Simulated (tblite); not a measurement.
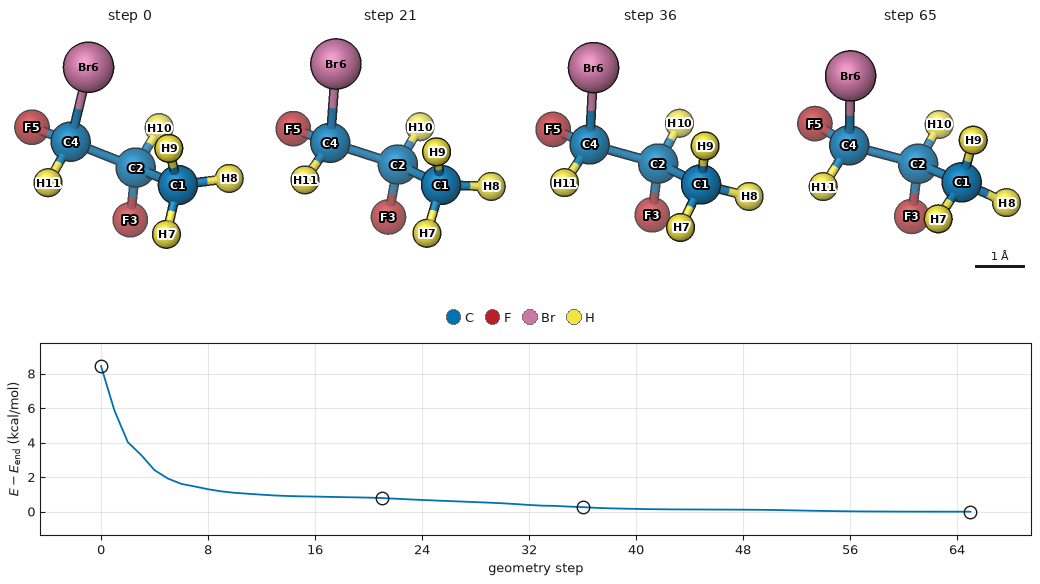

Frames of a relaxation of C3H5BrF2, marked on the history of the run. The picture is a ball-and-stick view, seen from a free direction.

The calculation used tblite, GFN2-xTB geometry optimisation, gas phase. 

What happens along the run?

After 65 geometry steps the energy has fallen by 8.44 kcal/mol. H9 moves most after the best rigid fit: 0.56 Å. By element the largest moves are H 0.56 Å, Br 0.46 Å, C 0.10 Å, F 0.10 Å. Some distances before and after: C4–Br6 1.921 → 1.951 Å, C4–H11 1.121 → 1.096 Å, C4–F5 1.374 → 1.350 Å, C1–H8 1.106 → 1.087 Å. Bond angles that change, for instance: F3–C2–C4 113.5° → 106.1°, C2–C4–H11 105.2° → 111.8°, F5–C4–Br6 112.8° → 107.4°. Among other motions, groups turn about C1–C2 by about 30°. Cost: 0.37 s on 1 thread of Intel(R) Xeon(R) Processor @ 2.70GHz, with other jobs on the host. From step 0 to 21: Br6 moves most (0.27 Å), energy −7.66 kcal/mol. From step 21 to 36: H9 moves most (0.24 Å), energy −0.52 kcal/mol. From step 36 to 65: Br and H atoms move most (0.24 Å), energy −0.27 kcal/mol.

```csv
step,"E − E(0), kcal/mol"
0,0.00
1,-2.57
2,-4.41
3,-5.16
4,-6.04
5,-6.52
6,-6.83
7,-6.98
8,-7.14
9,-7.27
10,-7.35
13,-7.51
16,-7.57
19,-7.61
22,-7.69
24,-7.77
27,-7.86
30,-7.96
33,-8.10
36,-8.18
39,-8.27
42,-8.31
45,-8.32
48,-8.33
51,-8.36
53,-8.39
56,-8.42
59,-8.44
62,-8.44
65,-8.44
```
